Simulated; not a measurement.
**CH$_{2}$FGeO: geometry relaxation**

System: CH$_{2}$FGeO, multiplicity 2.
Method: r2SCAN/def2-SVP, UKS.

Figures and captions count atoms from 1; the log counts them from 0 in places.

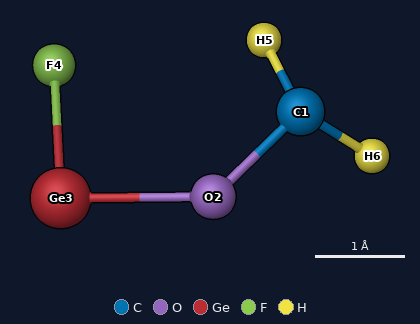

Fig. 1: The input geometry (ball-and-stick view, seen at a tilt; atoms are numbered from 1 in the order of the input). Sticks mark near contacts. Bond lengths as drawn: C–H 1.09 Å, C–O 1.41 Å, F–Ge 1.77 Å and Ge–O 1.76 Å.

Key numbers

```json
{"quantity": "outcome", "value": "converged"}
{"quantity": "total energy", "value": "−2290.843852 hartree"}
{"quantity": "basis functions", "value": "84"}
{"quantity": "largest force", "value": "0.008 eV/Å"}
{"quantity": "⟨S²⟩", "value": "0.763"}
{"quantity": "SCF solution under orbital rotations", "value": "stable"}
{"quantity": "dipole moment", "value": "0.95 D"}
{"quantity": "hardware", "value": "1 thread of Arm Neoverse V1, 24 GiB of memory available, shared host"}
{"quantity": "wall time", "value": "77 s"}
{"quantity": "peak memory", "value": "0.2 GiB"}
```

Input
```yaml
crystal:
  periodic: [false, false, false]
  atoms:
    - {symbol: C, position_ang: [-0.504800, 0.491500, 0.394900]}
    - {symbol: O, position_ang: [0.412400, 0.624200, -0.671900]}
    - {symbol: Ge, position_ang: [1.441700, -0.610700, -1.398400]}
    - {symbol: F, position_ang: [0.967400, -1.990600, -0.400200]}
    - {symbol: H, position_ang: [-0.548500, -0.532200, 0.773800]}
    - {symbol: H, position_ang: [-1.498700, 0.788500, 0.049700]}
basis:
  gaussian: {orbitals: def2-SVP}
magnetization: {spin_polarized: true, initial_magnetization: 1}
hamiltonian: {xc: r2scan}
relax: {}
```

Launch command:
```bash
dft run molecule.yaml --threads 1 --pin off --max-ram 3480MiB --events-out events.jsonl --progress --plain --runs-dir runs
```

What the program printed
```
The last accepted step is kept in runs//last_step.txt (removed where the run ends without a failure and the disk answers)
Functional definition: r2SCAN
  name "r2SCAN"
  parameter k0 = 0.174
  parameter k1 = 0.065
  parameter a1 = 4.9479
  exchange = r2scan_x(k0 = k0, k1 = k1, a1 = a1)
  correlation = r2scan_c
916 factors; their error is unknown
mean field evaluation 1: about -62330.5438 eV, gradient 3.8e1 eV
mean field evaluation 2: about -62295.0330 eV, gradient 9.4e1 eV
mean field evaluation 4: about -62336.2188 eV, gradient 1.0e1 eV
mean field evaluation 8: about -62336.6216 eV, gradient 2.2e-1 eV
mean field evaluation 16: about -62336.5623 eV, gradient 1.3e-3 eV
mean field -62336.56232218 eV, -2290.8264121007 hartree, gradient 4.8e-5 eV, S^2 0.754947; 0 other end points of the search recorded, 0 dependent functions left out
the calculation of the forces begins
reference -62336.56233216 eV, -2290.8264124672 hartree; 29, 28 occupied and 55, 56 virtual orbitals, 916 factors
relax step   1: F+E_penalty+E_count = -62336.56232218 eV  Δ(F+E_penalty+E_count) = +0.000e0 eV  max|allowed force component| = 2.409e0 eV/Å  Δτ_max = 0.0000 Å  (34 SCF iters, accepted)
these checks for a lower state are left out or cut short: starts, cluster_reference, orbital_swaps, neighbouring_geometries, increment
916 factors; their error is unknown
mean field -62336.83114714 eV, -2290.8362912358 hartree, gradient 2.2e-5 eV, S^2 0.757930; 0 other end points of the search recorded, 0 dependent functions left out
the calculation of the forces begins
reference -62336.83115731 eV, -2290.8362916093 hartree; 29, 28 occupied and 55, 56 virtual orbitals, 916 factors
relax step   2: F+E_penalty+E_count = -62336.83114714 eV  Δ(F+E_penalty+E_count) = -2.688e-1 eV  max|allowed force component| = 1.465e0 eV/Å  Δτ_max = 0.1777 Å  (41 SCF iters, accepted)
these checks for a lower state are left out or cut short: starts, cluster_reference, orbital_swaps, neighbouring_geometries, increment
916 factors; their error is unknown
mean field evaluation 32: about -62336.9400 eV, gradient 7.9e-2 eV
mean field -62336.94004486 eV, -2290.8402931532 hartree, gradient 1.4e-5 eV, S^2 0.761479; 0 other end points of the search recorded, 0 dependent functions left out
the calculation of the forces begins
reference -62336.94005510 eV, -2290.8402935294 hartree; 29, 28 occupied and 55, 56 virtual orbitals, 916 factors
relax step   3: F+E_penalty+E_count = -62336.94004486 eV  Δ(F+E_penalty+E_count) = -1.089e-1 eV  max|allowed force component| = 1.698e0 eV/Å  Δτ_max = 0.1776 Å  (42 SCF iters, accepted)
these checks for a lower state are left out or cut short: starts, cluster_reference, orbital_swaps, neighbouring_geometries, increment
916 factors; their error is unknown
mean field -62337.00821724 eV, -2290.8427984420 hartree, gradient 1.4e-5 eV, S^2 0.762351; 0 other end points of the search recorded, 0 dependent functions left out
the calculation of the forces begins
reference -62337.00822748 eV, -2290.8427988180 hartree; 29, 28 occupied and 55, 56 virtual orbitals, 916 factors
relax step   4: F+E_penalty+E_count = -62337.00821724 eV  Δ(F+E_penalty+E_count) = -6.817e-2 eV  max|allowed force component| = 7.799e-1 eV/Å  Δτ_max = 0.0959 Å  (37 SCF iters, accepted)
these checks for a lower state are left out or cut short: starts, cluster_reference, orbital_swaps, neighbouring_geometries, increment
916 factors; their error is unknown
mean field -62337.03473973 eV, -2290.8437731253 hartree, gradient 2.5e-5 eV, S^2 0.762611; 0 other end points of the search recorded, 0 dependent functions left out
the calculation of the forces begins
reference -62337.03474994 eV, -2290.8437735005 hartree; 29, 28 occupied and 55, 56 virtual orbitals, 916 factors
relax step   5: F+E_penalty+E_count = -62337.03473973 eV  Δ(F+E_penalty+E_count) = -2.652e-2 eV  max|allowed force component| = 1.973e-1 eV/Å  Δτ_max = 0.0875 Å  (36 SCF iters, accepted)
these checks for a lower state are left out or cut short: starts, cluster_reference, orbital_swaps, neighbouring_geometries, increment
916 factors; their error is unknown
mean field -62337.03640695 eV, -2290.8438343947 hartree, gradient 1.7e-5 eV, S^2 0.762497; 0 other end points of the search recorded, 0 dependent functions left out
the calculation of the forces begins
reference -62337.03641714 eV, -2290.8438347692 hartree; 29, 28 occupied and 55, 56 virtual orbitals, 916 factors
relax step   6: F+E_penalty+E_count = -62337.03640695 eV  Δ(F+E_penalty+E_count) = -1.667e-3 eV  max|allowed force component| = 9.253e-2 eV/Å  Δτ_max = 0.0180 Å  (38 SCF iters, accepted)
these checks for a lower state are left out or cut short: starts, cluster_reference, orbital_swaps, neighbouring_geometries, increment
916 factors; their error is unknown
mean field evaluation 64: about -62337.0368 eV, gradient 1.6e-5 eV
mean field -62337.03684799 eV, -2290.8438506024 hartree, gradient 1.6e-5 eV, S^2 0.762520; 0 other end points of the search recorded, 0 dependent functions left out
the calculation of the forces begins
reference -62337.03685818 eV, -2290.8438509770 hartree; 29, 28 occupied and 55, 56 virtual orbitals, 916 factors
relax step   7: F+E_penalty+E_count = -62337.03684799 eV  Δ(F+E_penalty+E_count) = -4.410e-4 eV  max|allowed force component| = 2.675e-2 eV/Å  Δτ_max = 0.0117 Å  (37 SCF iters, accepted)
these checks for a lower state are left out or cut short: starts, cluster_reference, orbital_swaps, neighbouring_geometries, increment
916 factors; their error is unknown
mean field -62337.03687766 eV, -2290.8438516928 hartree, gradient 1.4e-5 eV, S^2 0.762507; 0 other end points of the search recorded, 0 dependent functions left out
the calculation of the forces begins
reference -62337.03688785 eV, -2290.8438520674 hartree; 29, 28 occupied and 55, 56 virtual orbitals, 916 factors
relax step   8: F+E_penalty+E_count = -62337.03687766 eV  Δ(F+E_penalty+E_count) = -2.967e-5 eV  max|allowed force component| = 7.054e-3 eV/Å  Δτ_max = 0.0027 Å  (32 SCF iters, accepted)
```

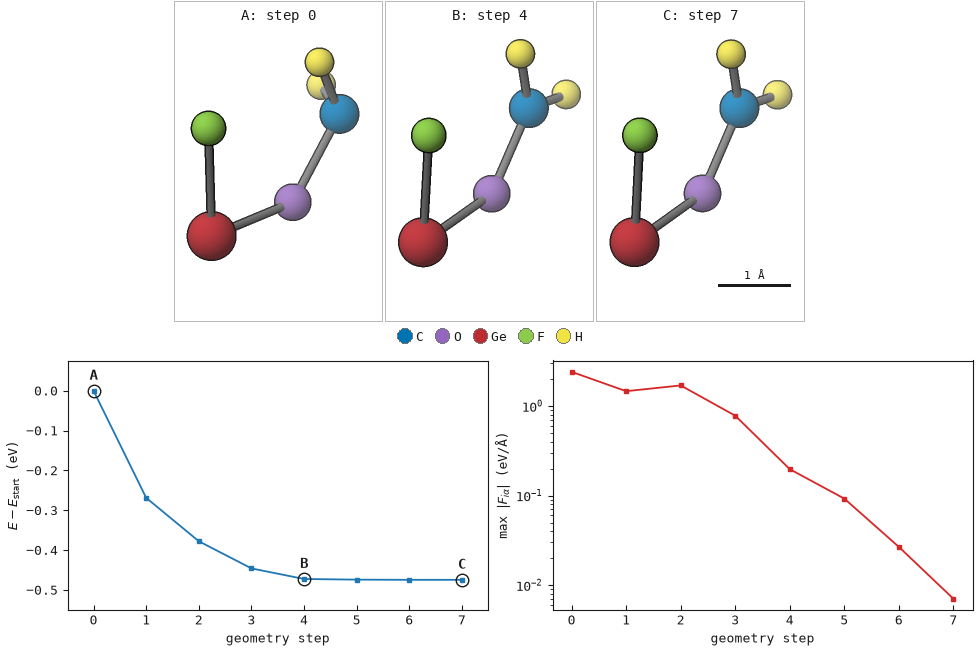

Fig. 2: Frames of the relaxation (ball-and-stick view, seen at a tilt) above the curves, on which the letters mark them (the first geometry is step 0 here and step 1 in the log).

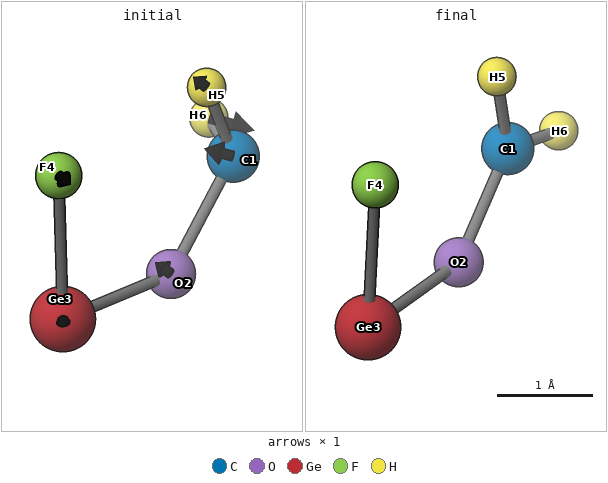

Fig. 3: Before (left) and after (right) the relaxation, at one scale (ball-and-stick view, seen at a tilt). The black arrows give the displacements, at true length. The largest move after the best rigid fit is that of H6, 0.50 Å. By element the largest moves are H 0.50 Å, C 0.33 Å, O 0.22 Å, F 0.20 Å, Ge 0.12 Å. Among the contacts that change: C1–O2 1.413 → 1.314 Å, O2–Ge3 1.764 → 1.841 Å, Ge3–F4 1.768 → 1.773 Å. Among the angles that change: H5–C1–H6 109.1° → 123.0°, O2–C1–H6 109.0° → 117.0°, O2–C1–H5 112.1° → 120.0°. Over 7 geometry steps the energy falls by 0.475 eV. The largest force component goes from 2.4 to 0.0071 eV/Å. (Atoms are counted from 1 in the order of the input.)

```
916 factors; their error is unknown
mean field -62337.03687766 eV, -2290.8438516928 hartree, gradient 1.6e-5 eV, S^2 0.762507; 2 other end points of the search recorded, 0 dependent functions left out
the calculation of the forces begins
reference -62337.03688785 eV, -2290.8438520674 hartree; 29, 28 occupied and 55, 56 virtual orbitals, 916 factors
Total energy: -62337.03688785 eV, -2290.8438520674 hartree
Atom 0 at    -0.652692     0.313016     0.158455 Å, force    -0.001954    -0.002719     0.002886 eV/Å
Atom 1 at     0.241061     0.510193    -0.784248 Å, force     0.001077    -0.003312     0.002821 eV/Å
Atom 2 at     1.562171    -0.614263    -1.400539 Å, force    -0.003578    -0.002577     0.003560 eV/Å
Atom 3 at     1.144982    -1.931555    -0.289139 Å, force     0.001679     0.004368    -0.003870 eV/Å
Atom 4 at    -0.676418    -0.638898     0.701149 Å, force     0.000598     0.007054    -0.003907 eV/Å
Atom 5 at    -1.349604     1.132207     0.362223 Å, force     0.002179    -0.002814    -0.001490 eV/Å
Dipole moment:    -0.080333     0.178905    -0.022770 e Å
```

Trajectory as extended XYZ (Å, eV, eV/Å), 8 frames, from step=1 to step=8
```
6
Properties=species:S:1:pos:R:3:forces:R:3 step=1 energy=-62336.56232
C    -0.5048    0.4915    0.3949    0.4326  -0.9032  -2.4090
O     0.4124    0.6242   -0.6719   -1.2650   0.5689   1.6813
Ge    1.4417   -0.6107   -1.3984    0.6439  -0.4695  -0.3968
F     0.9674   -1.9906   -0.4002   -0.0858   0.0453   0.0587
H    -0.5485   -0.5322    0.7738    0.4547  -0.1100   0.7371
H    -1.4987    0.7885    0.0497   -0.1804   0.8685   0.3285
6
Properties=species:S:1:pos:R:3:forces:R:3 step=2 energy=-62336.83115
C    -0.5445    0.4120    0.3006   -0.3609   0.0034  -1.3670
O     0.3718    0.5779   -0.7287   -1.4054   0.1274   1.4652
Ge    1.5396   -0.6073   -1.3808    0.3121  -0.3187  -0.1542
F     0.9898   -1.9890   -0.4197    0.0340   0.0332   0.0144
H    -0.5482   -0.5612    0.8398    0.1865   0.4897  -0.2082
H    -1.5390    0.9382    0.1366    1.2336  -0.3350   0.2498
6
Properties=species:S:1:pos:R:3:forces:R:3 step=3 energy=-62336.94005
C    -0.5820    0.3449    0.2198   -1.6982   0.8532   0.1922
O     0.3039    0.5463   -0.7319   -0.1538   0.1198   0.0692
Ge    1.5349   -0.6060   -1.3879    0.4997  -0.3208  -0.2681
F     1.0797   -1.9793   -0.3602   -0.0356   0.1132   0.0143
H    -0.5906   -0.6105    0.7775    0.0103   0.3084  -0.1579
H    -1.4764    1.0754    0.2306    1.3776  -1.0739   0.1503
6
Properties=species:S:1:pos:R:3:forces:R:3 step=4 energy=-62337.00822
C    -0.6374    0.3135    0.1739   -0.4922   0.7715  -0.0578
O     0.2806    0.5263   -0.7577   -0.3687  -0.1170   0.2828
Ge    1.5688   -0.6113   -1.3966    0.0612  -0.0402   0.0135
F     1.1079   -1.9591   -0.3398    0.0129   0.0286  -0.0060
H    -0.6276   -0.6127    0.7680    0.0069   0.1195  -0.1490
H    -1.4228    1.1141    0.3000    0.7799  -0.7623  -0.0836
6
Properties=species:S:1:pos:R:3:forces:R:3 step=5 energy=-62337.03474
C    -0.6494    0.3148    0.1650   -0.0343   0.1856  -0.1072
O     0.2468    0.5125   -0.7822   -0.1069  -0.0866   0.1406
Ge    1.5640   -0.6181   -1.4065   -0.0753   0.0323   0.0649
F     1.1480   -1.9337   -0.2917    0.0089   0.0156  -0.0211
H    -0.6794   -0.6397    0.7056    0.0217   0.0504  -0.0349
H    -1.3605    1.1349    0.3578    0.1858  -0.1973  -0.0423
6
Properties=species:S:1:pos:R:3:forces:R:3 step=6 energy=-62337.03641
C    -0.6589    0.3094    0.1507   -0.0054  -0.0225   0.0925
O     0.2392    0.5105   -0.7851    0.0300  -0.0024  -0.0456
Ge    1.5642   -0.6118   -1.3960    0.0126  -0.0156  -0.0066
F     1.1421   -1.9339   -0.2915    0.0003   0.0165  -0.0054
H    -0.6704   -0.6368    0.7054   -0.0170   0.0249  -0.0297
H    -1.3467    1.1333    0.3643   -0.0204  -0.0009  -0.0053
6
Properties=species:S:1:pos:R:3:forces:R:3 step=7 energy=-62337.03685
C    -0.6517    0.3135    0.1591   -0.0122  -0.0267   0.0112
O     0.2401    0.5099   -0.7851    0.0156   0.0015  -0.0041
Ge    1.5619   -0.6143   -1.4008   -0.0059  -0.0064   0.0047
F     1.1453   -1.9305   -0.2876    0.0034   0.0067  -0.0067
H    -0.6775   -0.6403    0.6992    0.0024   0.0210  -0.0068
H    -1.3485    1.1324    0.3631   -0.0033   0.0040   0.0018
6
Properties=species:S:1:pos:R:3:forces:R:3 step=8 energy=-62337.03688
C    -0.6527    0.3130    0.1585   -0.0020  -0.0027   0.0029
O     0.2411    0.5102   -0.7842    0.0011  -0.0033   0.0028
Ge    1.5622   -0.6143   -1.4005   -0.0036  -0.0026   0.0036
F     1.1450   -1.9316   -0.2891    0.0017   0.0044  -0.0039
H    -0.6764   -0.6389    0.7011    0.0006   0.0071  -0.0039
H    -1.3496    1.1322    0.3622    0.0022  -0.0028  -0.0015
```

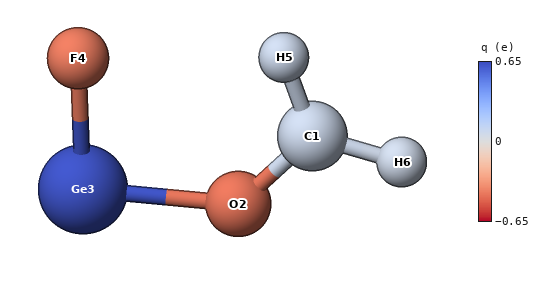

Fig. 4: Mulliken charges, as the colour of each atom (ball-and-stick view, seen at a tilt; atoms are numbered from 1 in the order of the input). By element: C +0.08, O −0.42, Ge +0.62, F −0.41 and H +0.07 e.
